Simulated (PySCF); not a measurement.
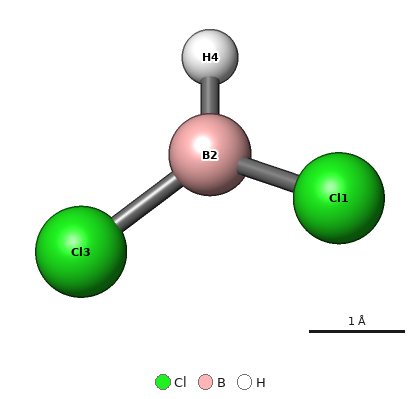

*The input geometry (ball-and-stick view, seen at a tilt; atoms are numbered from 1 in the order of the input).*

**Geometry relaxation, with input and output: BHCl₂**

The run: geometry relaxation of BHCl₂. Method and program: HSE06/IGLO-II tight geometry optimisation and Hessian, gas phase (PySCF 2.14.0).

Input:
```
{"job": {"xc": "HSE06", "basis": "IGLO-II", "j": false, "grid": 2, "temperatures": [200, 350], "kind": "geom"}, "charge": 0, "multiplicity": 1}
Cl     1.504148    -0.671406    -0.015563
B      0.006530     0.135694    -0.025675
Cl    -1.443775    -0.753232     0.001159
H     -0.025967     1.308035    -0.051338
```

The first line tells a small driver script what to run in PySCF; the rest is the geometry in Å.

Hardware: 1 CPU thread, shared host.

Run as:
```bash
OMP_NUM_THREADS=1 python <driver script> task.json out
```

Output:
```
step   0  E = -25730.1954861 eV  max force = 0.91600
step   1  E = -25730.2279964 eV  max force = 0.23295
step   2  E = -25730.2301995 eV  max force = 0.01749
step   3  E = -25730.2302144 eV  max force = 0.00238
step   4  E = -25730.2302146 eV  max force = 0.00029
step   5  E = -25730.2302146 eV  max force = 0.00029
step   6  E = -25730.2302146 eV  max force = 0.00025
harmonic wavenumbers (cm-1): 293.1 744.5 784.9 910.9 1108.3 2702.3
```

Trajectory as extended XYZ (Å, eV, eV/Å), 7 frames, from step=0 to step=6:
```
4
Properties=species:S:1:pos:R:3:forces:R:3 step=0 energy=-25730.19549
Cl    1.5041   -0.6714   -0.0156    0.9160  -0.3903   0.0040
B     0.0065    0.1357   -0.0257   -0.0107   0.4767  -0.0112
Cl   -1.4438   -0.7532    0.0012   -0.8947  -0.4403   0.0147
H    -0.0260    1.3080   -0.0513   -0.0106   0.3539  -0.0076
4
Properties=species:S:1:pos:R:3:forces:R:3 step=1 energy=-25730.22800
Cl    1.5462   -0.6786   -0.0156   -0.2195   0.0943  -0.0012
B     0.0066    0.1385   -0.0258    0.0041  -0.2329   0.0057
Cl   -1.4854   -0.7626    0.0016    0.2160   0.1083  -0.0035
H    -0.0265    1.3218   -0.0516   -0.0006   0.0304  -0.0009
4
Properties=species:S:1:pos:R:3:forces:R:3 step=2 energy=-25730.23020
Cl    1.5384   -0.6777   -0.0156   -0.0175   0.0053  -0.0001
B     0.0066    0.1364   -0.0257    0.0006   0.0001  -0.0001
Cl   -1.4775   -0.7613    0.0015    0.0164   0.0064  -0.0001
H    -0.0265    1.3217   -0.0516    0.0006  -0.0118   0.0003
4
Properties=species:S:1:pos:R:3:forces:R:3 step=3 energy=-25730.23021
Cl    1.5375   -0.6778   -0.0156    0.0009  -0.0001  -0.0001
B     0.0066    0.1367   -0.0257   -0.0003  -0.0024   0.0001
Cl   -1.4766   -0.7613    0.0015   -0.0007   0.0006   0.0001
H    -0.0265    1.3215   -0.0516    0.0002   0.0018  -0.0001
4
Properties=species:S:1:pos:R:3:forces:R:3 step=4 energy=-25730.23021
Cl    1.5376   -0.6777   -0.0156   -0.0001  -0.0003  -0.0001
B     0.0066    0.1366   -0.0257    0.0002   0.0003   0.0000
Cl   -1.4767   -0.7613    0.0015   -0.0003   0.0001   0.0001
H    -0.0265    1.3215   -0.0516    0.0002  -0.0001   0.0000
4
Properties=species:S:1:pos:R:3:forces:R:3 step=5 energy=-25730.23021
Cl    1.5376   -0.6777   -0.0156   -0.0001  -0.0003  -0.0001
B     0.0066    0.1366   -0.0257    0.0002   0.0003   0.0000
Cl   -1.4767   -0.7613    0.0015   -0.0003   0.0001   0.0001
H    -0.0265    1.3215   -0.0516    0.0002  -0.0001   0.0000
4
Properties=species:S:1:pos:R:3:forces:R:3 step=6 energy=-25730.23021
Cl    1.5375   -0.6777   -0.0156   -0.0001  -0.0003  -0.0001
B     0.0066    0.1366   -0.0257    0.0000   0.0000   0.0000
Cl   -1.4767   -0.7613    0.0015   -0.0001   0.0002   0.0001
H    -0.0265    1.3215   -0.0516    0.0002   0.0000   0.0000
```

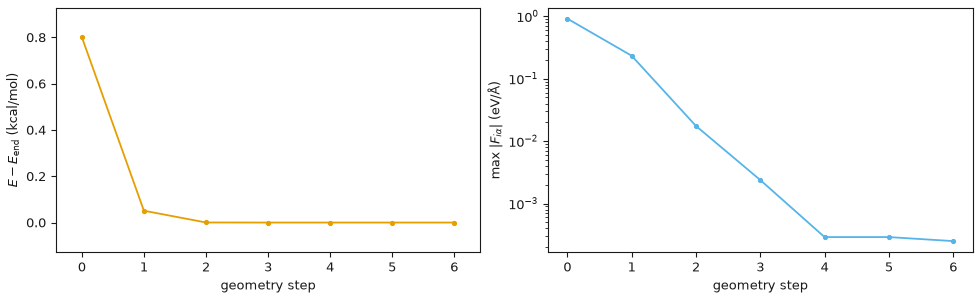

*Progress of the relaxation, step by step (steps are counted from 0).*

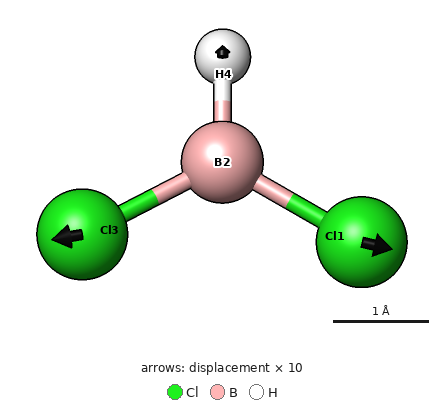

*The starting structure with the displacements as black arrows, magnified 10 times (ball-and-stick view, seen at a tilt). The two geometries are laid on each other by the best rigid fit.*

The energy falls by 0.80 kcal/mol in 6 geometry steps. Largest force component: 0.92 eV/Å at the start, 0.00025 eV/Å at the end. The largest moves after the best rigid fit, 0.034 Å, are those of Cl1 and Cl3. By element the largest moves are Cl 0.034 Å, H 0.013 Å, B 0.001 Å. Among the contacts that change: B2–Cl3 1.701 → 1.734 Å, B2–H4 1.173 → 1.186 Å. (Atoms are counted from 1 in the order of the input.)

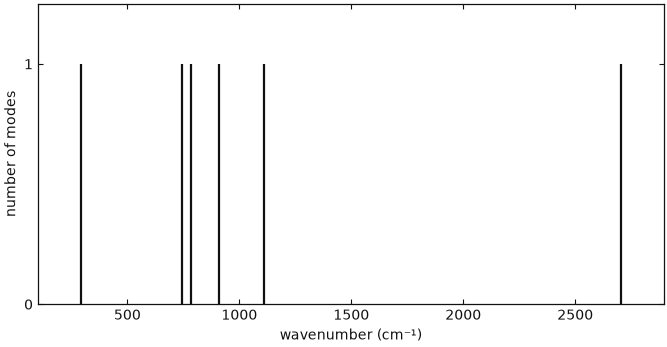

*Harmonic vibrational wavenumbers from the force constants; neighbouring modes closer than 11 cm⁻¹ are counted in one stick.*

6 modes from 293 to 2702 cm⁻¹, none imaginary.

Summary:

```tsv
quantity	value
outcome	converged
wavenumbers, lowest and highest	293 and 2702 cm⁻¹
wall time	2.4 min
peak memory	0.46 GiB
```

Hardware used: one thread of Intel Xeon Platinum 8259CL. The machine was shared with other jobs.
